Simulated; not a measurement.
# How the conductance of Rh/BeO/Rh changes with thickness, part 5 of 6

How fast does the current through Rh/BeO/Rh fall with each added layer? Both electrodes are Rh fcc(111); the barrier is BeO wurtzite(0001) (whole bilayers). In the first transport cell, after relaxation, the nearest pair of electrode and barrier is Rh–O at 2.14 Å, along the normal, at the lower face and Rh–Be at 2.49 Å, along the normal, at the upper one. All share a net of side 2.709 Å, which strains the lower electrode by +0.0 % and the barrier by +0.0 %, against typed lattice constants near PBE's. The first steps treat the bulk electrodes alone.

PBE DFT, plane waves, PAW files (the session's first sound run).

So far, transmission at the Fermi level (a spin, zone mean): step 4 (T(E) of the junction) 1.1e-4; step 5 (conductance on a fine mesh, atomic planes in the barrier 4, gap between the …) 0.0187; step 6 (conductance on a fine mesh, 24 atoms) 1.2e-4. Also channels of the lower lead: step 4 1.74; step 6 1.77.

### Step 7. Conductance, atomic planes in the barrier 12, gap between the electrodes 16.13 Å

Level of this step: PBE DFT, plane waves, PAW files; ballistic transmission by layer matching between semi-infinite leads.

System of this step: Rh/BeO/Rh. The cell holds 28 atoms: 16 Rh, 6 O and 6 Be. Its edges and angles: a = 2.709 Å, b = 2.709 Å, c = 61.062 Å, α = 90.0°, β = 90.0°, γ = 120.0°. Regions: left electrode, 8 atoms (8 Rh); barrier, 12 atoms (6 O and 6 Be); right electrode, 8 atoms (8 Rh). Vacuum lies along c.

Barrier layers are added or taken out in the middle, and the relaxed faces stay.

Input file input.yaml:

```yaml
crystal:
  lattice:
    - [2.709, 0.0, 0.0]
    - [-1.3545, 2.3460628189, 0.0]
    - [0.0, 0.0, 61.0621161942]
  atoms:
    - { symbol: Rh, position: [0.66666667, 0.33333333, 0.1146373633] }
    - { symbol: Rh, position: [0.0, 0.0, 0.1508779032] }
    - { symbol: Rh, position: [0.33333333, 0.66666667, 0.1871184432] }
    - { symbol: Rh, position: [0.66666667, 0.33333333, 0.2233589831] }
    - { symbol: Rh, position: [0.0, 0.0, 0.259599523] }
    - { symbol: Rh, position: [0.33333333, 0.66666667, 0.2958400629] }
    - { symbol: Rh, position: [0.66666667, 0.33333333, 0.3320806028] }
    - { symbol: Rh, position: [0.0, 0.0, 0.3675662112] }
    - { symbol: O, position: [0.0, 0.0, 0.4026673318] }
    - { symbol: Be, position: [0.33333333, 0.66666667, 0.410305343] }
    - { symbol: O, position: [0.33333333, 0.66666667, 0.4382842427] }
    - { symbol: Be, position: [0.0, 0.0, 0.4466073637] }
    - { symbol: O, position: [0.0, 0.0, 0.4743414896] }
    - { symbol: Be, position: [0.33333333, 0.66666667, 0.482671956] }
    - { symbol: O, position: [0.33333333, 0.66666667, 0.510517928] }
    - { symbol: Be, position: [0.0, 0.0, 0.518841049] }
    - { symbol: O, position: [0.0, 0.0, 0.5465751749] }
    - { symbol: Be, position: [0.33333333, 0.66666667, 0.5549056413] }
    - { symbol: O, position: [0.33333333, 0.66666667, 0.5827516133] }
    - { symbol: Be, position: [0.0, 0.0, 0.5910414202] }
    - { symbol: Rh, position: [0.0, 0.0, 0.6317843419] }
    - { symbol: Rh, position: [0.33333333, 0.66666667, 0.6679193972] }
    - { symbol: Rh, position: [0.66666667, 0.33333333, 0.7041599371] }
    - { symbol: Rh, position: [0.0, 0.0, 0.740400477] }
    - { symbol: Rh, position: [0.33333333, 0.66666667, 0.7766410169] }
    - { symbol: Rh, position: [0.66666667, 0.33333333, 0.8128815568] }
    - { symbol: Rh, position: [0.0, 0.0, 0.8491220968] }
    - { symbol: Rh, position: [0.33333333, 0.66666667, 0.8853626367] }
kpoints:
  mp_grid: { grid: [12, 12, 1] }
scf:
  occupations: { method: fermi_dirac, width: 0.1 }
  max_iter: 150
hamiltonian:
  xc: pbe
output:
  transmission:
    kmesh: [36, 36]
    e_range: [-0.26, 0.27]
    de: 0.0375
    leads: [[3, 4], [24, 25]]
```

Command:

```bash
dft run input.yaml --threads 4 --pin off --max-ram 10240MiB --backend cpu --events-out ev --progress --plain --runs-dir out
```

Numbers of over 12 decimals in the logs are rounded to 6 here.

Log:

```text
[...]
Crystal: 28 atoms, lattice volume = 388.079 Å³
Basis set: ecut = 420 eV, 7675 PW (Γ)
Bands: 192, of which v1, the nominal top of the filled ones, is band 160 counted from 1 (159 counted from 0)
Symmetry: 6 space group operations
[...]
k-points: 19 of 144 (time reversal used)
[...]
channels       : 1.768519e0 a spin
[...]
slowest decay  : 0.1152 /Å at (0.4167, 0.1667)
[...]
filled         : 13.5 meV under the level at which it is neutral
    channels       : 1.768519e0 a spin
[...]
slowest decay  : 0.1146 /Å at (0.4167, 0.1667)
  junction   : crystal 0 to crystal 1, 14.05 to 44.80 Å
    transmission   : 1.230812e-6 a spin
[...]
resistance     : 6.6510e2 Ω µm² beyond half of each lead's own
[key lines of the parts left out:]
SCF converged after 11 iterations
Free energy (F): -106422.123947 eV
Fermi energy:    13.407482 eV
```

Run time: 3.1 min. Hardware: 4 threads of Arm Neoverse V1, shared host; peak memory 2.1 GiB.

One spin. The transmission, zone mean by energy, zero at the Fermi level:

| energy (eV) | transmission, zone mean |
| --- | --- |
| -0.260 | 2.1e-6 |
| -0.223 | 1.5e-6 |
| -0.185 | 1.4e-6 |
| -0.147 | 1.3e-6 |
| -0.110 | 1.3e-6 |
| -0.072 | 1.3e-6 |
| -0.035 | 1.3e-6 |
| 0.003 | 1.2e-6 |
| 0.040 | 1.2e-6 |
| 0.077 | 1.1e-6 |
| 0.115 | 9.9e-7 |
| 0.152 | 7.5e-7 |
| 0.190 | 7.5e-7 |
| 0.228 | 7.6e-7 |
| 0.265 | 7.8e-7 |

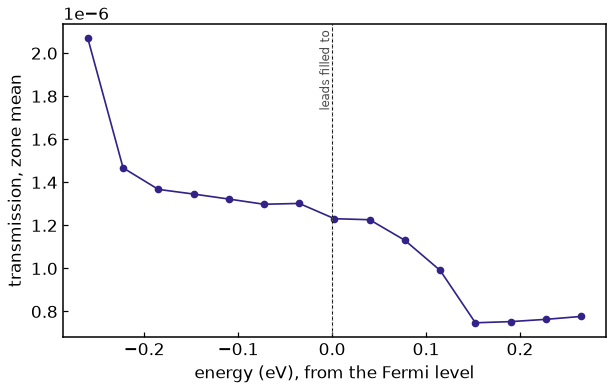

Transmission, zone mean against energy.

G = 1.5e9 S/m² (1/G = 665 Ω µm²), 0.011 times the step before of this kind. Apart from band edges and resonances, the largest error estimate is 34 %, from the mesh across the current. For edges and narrow resonances that could lie between the energies solved the program puts 41 %, while dropping every other energy moves G by 0.4 %. In the worse lead the potential repeats within 14 meV, which the program lets pass, though it still puts 5.6 % of error on the junction's conductance through them.

### Step 8. The series together

Times are for 4 threads of Arm Neoverse V1, shared host. The runs compared:

| no. | gap between the electrodes (Å) | junction conductance (S/m²) | resistance-area product beyond the leads (Ω um²) | time | memory (GiB) |
| --- | --- | --- | --- | --- | --- |
| 1 | 7.31 | 2.02e13 | 0.04902 | 2.5 min | 1.7 |
| 2 | 11.72 | 1.42e11 | 7.053 | 2.7 min | 1.9 |
| 3 | 16.13 | 1.50e9 | 665.1 | 3.1 min | 2.1 |

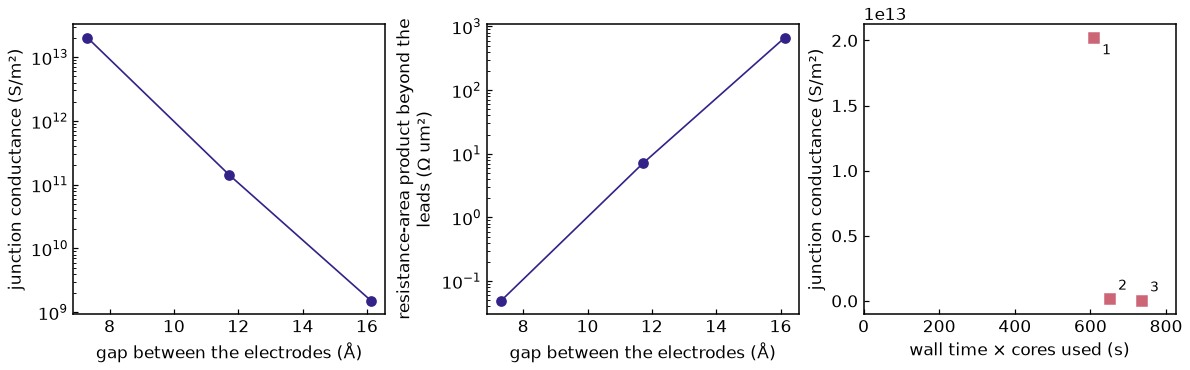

The series as plots; the last panel sets the first result against cost, with the runs numbered as in the table.

The runs together. Transmission, zone mean against energy, zero at the Fermi level:

| energy (eV) | 7.31 | 11.72 | 16.13 |
| --- | --- | --- | --- |
| -0.260 | 0.0215 | 1.7e-4 | 2.1e-6 |
| -0.223 | 0.0163 | 1.3e-4 | 1.5e-6 |
| -0.185 | 0.0160 | 1.2e-4 | 1.4e-6 |
| -0.147 | 0.0169 | 1.3e-4 | 1.3e-6 |
| -0.110 | 0.0138 | 1.1e-4 | 1.3e-6 |
| -0.072 | 0.0135 | 1.0e-4 | 1.3e-6 |
| -0.035 | 0.0206 | 1.3e-4 | 1.3e-6 |
| 0.003 | 0.0187 | 1.2e-4 | 1.2e-6 |
| 0.040 | 0.0160 | 1.1e-4 | 1.2e-6 |
| 0.077 | 0.0141 | 1.1e-4 | 1.1e-6 |
| 0.115 | 0.0133 | 9.5e-5 | 9.9e-7 |
| 0.152 | 0.0128 | 8.1e-5 | 7.5e-7 |
| 0.190 | 0.0169 | 1.0e-4 | 7.5e-7 |
| 0.228 | 0.0124 | 8.2e-5 | 7.6e-7 |
| 0.265 | 0.0121 | 8.0e-5 | 7.8e-7 |

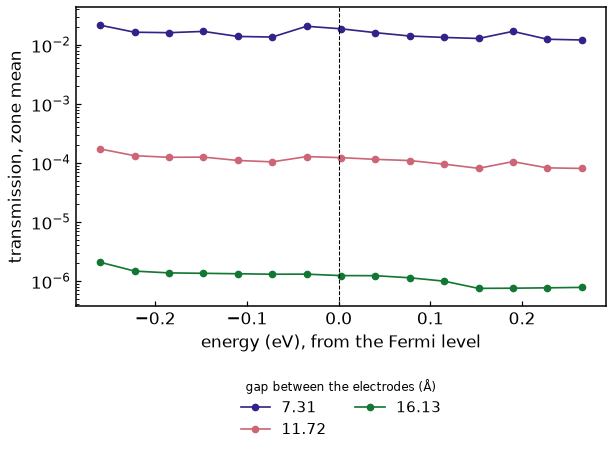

Transmission, zone mean, plotted against energy.

### Step 9. Fit against thickness

This step: Fit of the logarithm of the conductance against the barrier's thickness, from PBE DFT, plane waves, PAW files.

No new run: the logarithm is fitted against the thickness.

This step gave:

```yaml
decay_constant_of_the_conductance: 1.08 Å⁻¹
r_m_s_misfit_of_ln_g: 0.1
```

From the end points alone, β = ln(2.02e+13 / 1.5e+09) / 8.82 Å = 9.51 / 8.82 Å = 1.08 Å⁻¹. One end point carries an error estimate of 46 %; a factor of 1.5 on it would move β by 0.04 Å⁻¹.

### Step 10. A check of the settings, 24 atoms: output.transmission.kmesh = [27, 27]

This step: PBE DFT, plane waves, PAW files; ballistic transmission by layer matching between semi-infinite leads; changed: output.transmission.kmesh = [27, 27].

System of this step: Rh/BeO/Rh. The cell holds 24 atoms: 16 Rh, 4 O and 4 Be. Its edges and angles: a = 2.709 Å, b = 2.709 Å, c = 56.651 Å, α = 90.0°, β = 90.0°, γ = 120.0°. Regions: left electrode, 8 atoms (8 Rh); barrier, 8 atoms (4 O and 4 Be); right electrode, 8 atoms (8 Rh). Vacuum lies along c.

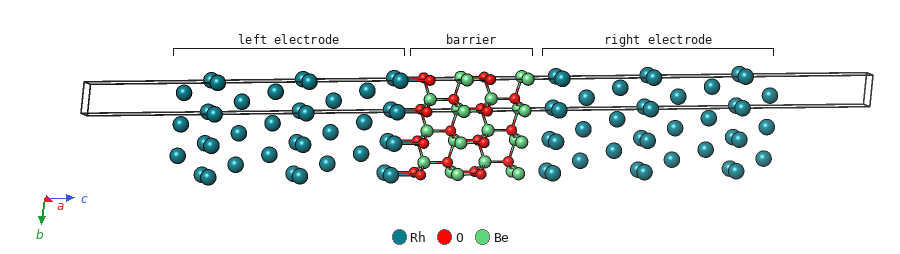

The cell of this step (rhodium blue, oxygen red, beryllium green). Bonds to atoms that aren't drawn are left out. 1×3×1 cells are drawn. Some periodic images of atoms are drawn too.

It is meant to test whether the mesh across the current is converged. Where the input is shown as a difference, that is against the step before, not the twin.

Input file input.yaml:

```yaml
crystal:
  lattice:
    - [2.709, 0.0, 0.0]
    - [-1.3545, 2.3460628189, 0.0]
    - [0.0, 0.0, 56.6513745088]
  atoms:
    - { symbol: Rh, position: [0.66666667, 0.33333333, 0.1235627566] }
    - { symbol: Rh, position: [0.0, 0.0, 0.162624899] }
    - { symbol: Rh, position: [0.33333333, 0.66666667, 0.2016870414] }
    - { symbol: Rh, position: [0.66666667, 0.33333333, 0.2407491839] }
    - { symbol: Rh, position: [0.0, 0.0, 0.2798113263] }
    - { symbol: Rh, position: [0.33333333, 0.66666667, 0.3188734687] }
    - { symbol: Rh, position: [0.66666667, 0.33333333, 0.3579356111] }
    - { symbol: Rh, position: [0.0, 0.0, 0.3961840448] }
    - { symbol: O, position: [0.0, 0.0, 0.4340180554] }
    - { symbol: Be, position: [0.33333333, 0.66666667, 0.442250744] }
    - { symbol: O, position: [0.33333333, 0.66666667, 0.4724080146] }
    - { symbol: Be, position: [0.0, 0.0, 0.481379154] }
    - { symbol: O, position: [0.0, 0.0, 0.5112725932] }
    - { symbol: Be, position: [0.33333333, 0.66666667, 0.52025165] }
    - { symbol: O, position: [0.33333333, 0.66666667, 0.5502656433] }
    - { symbol: Be, position: [0.0, 0.0, 0.5592008749] }
    - { symbol: Rh, position: [0.0, 0.0, 0.6031159439] }
    - { symbol: Rh, position: [0.33333333, 0.66666667, 0.6420643889] }
    - { symbol: Rh, position: [0.66666667, 0.33333333, 0.6811265313] }
    - { symbol: Rh, position: [0.0, 0.0, 0.7201886737] }
    - { symbol: Rh, position: [0.33333333, 0.66666667, 0.7592508161] }
    - { symbol: Rh, position: [0.66666667, 0.33333333, 0.7983129586] }
    - { symbol: Rh, position: [0.0, 0.0, 0.837375101] }
    - { symbol: Rh, position: [0.33333333, 0.66666667, 0.8764372434] }
kpoints:
  mp_grid: { grid: [12, 12, 1] }
scf:
  occupations: { method: fermi_dirac, width: 0.1 }
  max_iter: 150
hamiltonian:
  xc: pbe
output:
  transmission:
    kmesh: [27, 27]
    e_range: [-2, 3]
    de: 0.1
    leads: [[3, 4], [20, 21]]
  dos: { projected: true, e_range: [-6, 5], de: 0.05 }
  write_potential: true
  write_density: true
  volumetric_format: npy
```

Log:

```text
[...]
Crystal: 24 atoms, lattice volume = 360.047 Å³
Basis set: ecut = 420 eV, 7107 PW (Γ)
Bands: 183, of which v1, the nominal top of the filled ones, is band 152 counted from 1 (151 counted from 0)
Symmetry: 6 space group operations
[...]
k-points: 19 of 144 (time reversal used)
[...]
SCF iter   1: F=—  HF=-105098.269968 eV  |F-HF|=—  |Δ(HF+E_count)|=         —  Δρ=7.27e-2  dr2=2.81e3  ethr=1.77e-3  ⟨swp⟩=7.1  Hψ=14314  notcnv=0  defer=88
[...]
SCF iter  10: F=-105095.727553 eV  HF=-105095.727553 eV  |F-HF|=3.83e-8  |Δ(HF+E_count)|=   3.87e-8  Δρ=1.93e-6  dr2=4.56e-8  ethr=3.29e-11  ⟨swp⟩=12.2  Hψ=11458  notcnv=0
SCF 1 converged in 10 iterations: F = -105095.727553 eV  dr2 = 4.56e-8
[...]
transmission: 390 of 3900 steps passed
transmission: 780 of 3900 steps passed
[...]
transmission: 3900 of 3900 steps passed
[...]
SCF converged after 10 iterations
Free energy (F): -105095.727553 eV
[...]
Internal energy: -105094.944527 eV  (E = F + TS)
E sigma→0 (E₀):  -105095.336040 eV
Entropy (-TS):   -0.783025 eV (-32.626 meV/atom)
Fermi energy:    13.787345 eV
[...]
--- Band table (eV; the first three rows and the last of 19) ---
  k-point 0: bands = [... 148 lower, 12.8262, 12.8262, 12.8780, 12.8780, 13.0233, 13.0233, 13.0819, 13.0819, ... 27 higher]
  k-point 1: bands = [... 148 lower, 12.7470, 12.7526, 12.9119, 12.9191, 12.9390, 12.9475, 12.9938, 13.0780, ... 27 higher]
  k-point 2: bands = [... 148 lower, 12.4566, 12.6208, 12.6264, 12.6645, 12.7487, 12.9130, 12.9555, 13.0140, ... 27 higher]
  k-point 18: bands = [... 148 lower, 13.8930, 13.8948, 13.9134, 13.9228, 13.9645, 14.1173, 14.1226, 14.1252, ... 27 higher]
--- Transmission ---
  basis      : 55 plane waves across, 52 finite elements along
  points     : 75, standing for a mesh of 27 x 27
[...]
channels       : 1.732510e0 a spin
[...]
slowest decay  : 0.1161 /Å at (0.4074, 0.1852)
[...]
channels       : 1.732510e0 a spin
[...]
slowest decay  : 0.1167 /Å at (0.4074, 0.1852)
  junction   : crystal 0 to crystal 1, 14.05 to 40.39 Å
    transmission   : 8.349202e-5 a spin
[...]
```

It took 2.6 min on 4 threads; peak memory 2.2 GiB; 9.7 min of CPU time.

This step gave:

```yaml
free_energy: -105095.7276 eV
fermi_energy: 13.79 eV
transmission_at_the_fermi_level_a_spin_zone_mean: 8.35e-5
channels_of_the_lower_lead: 1.733
channels_of_the_upper_lead: 1.733
```

One spin. Table of transmission, zone mean by energy, zero at the Fermi level:

| energy (eV) | transmission, zone mean |
| --- | --- |
| -2.0000 | 0.00317 |
| -1.8000 | 0.00192 |
| -1.5000 | 0.00123 |
| -1.3000 | 9.5e-4 |
| -1.0000 | 3.6e-4 |
| -0.8000 | 3.3e-4 |
| -0.5000 | 2.2e-4 |
| -0.3000 | 1.6e-4 |
| 0.0000 | 8.3e-5 |
| 0.2000 | 1.3e-4 |
| 0.5000 | 7.8e-5 |
| 0.7000 | 8.2e-5 |
| 1.0000 | 7.2e-5 |
| 1.2000 | 6.7e-5 |
| 1.5000 | 6.2e-5 |
| 1.7000 | 5.7e-5 |
| 2.0000 | 4.6e-5 |
| 2.2000 | 6.0e-5 |
| 2.5000 | 5.4e-5 |
| 2.7000 | 5.1e-5 |
| 3.0000 | 1.7e-4 |

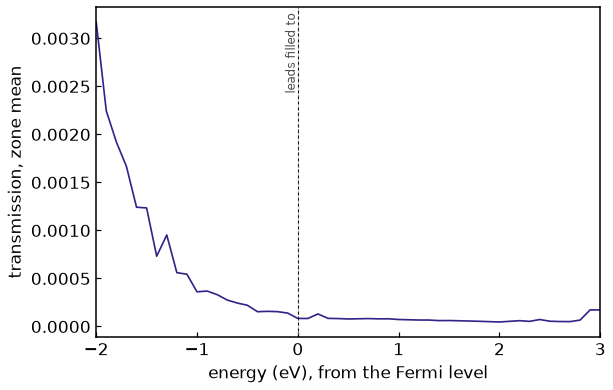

Transmission, zone mean against energy.

One spin. The open channels, zone mean by energy, zero at the Fermi level:

| energy (eV) | lower lead | upper lead |
| --- | --- | --- |
| -2.000 | 1.84 | 1.84 |
| -1.500 | 1.87 | 1.88 |
| -1.000 | 1.77 | 1.77 |
| -0.500 | 1.71 | 1.71 |
| 0.000 | 1.73 | 1.73 |
| 0.500 | 1.86 | 1.87 |
| 1.000 | 0.543 | 0.543 |
| 1.500 | 0.634 | 0.634 |
| 2.000 | 0.708 | 0.708 |
| 2.500 | 0.757 | 0.757 |
| 3.000 | 0.782 | 0.782 |

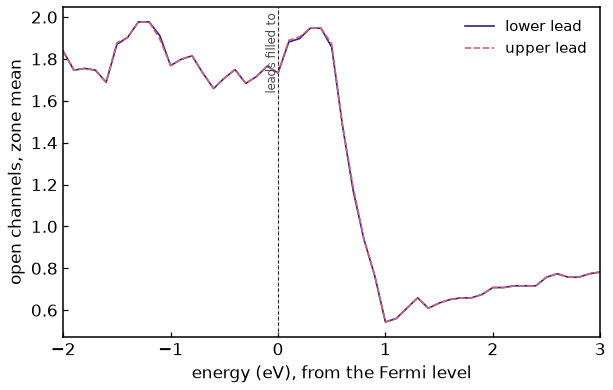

Open channels, zone mean against energy.

[end of part 5 of 6]

[Logs are printed without paths, hosts, clocks, repeated set-up lines and the standing remarks that a program may print on its own settings, such as how far it seeks lower states.]

[Hosts, paths, dates, database ids (printed as entryN), source tags and the programs' standing remarks are cut or masked in the printed files.]
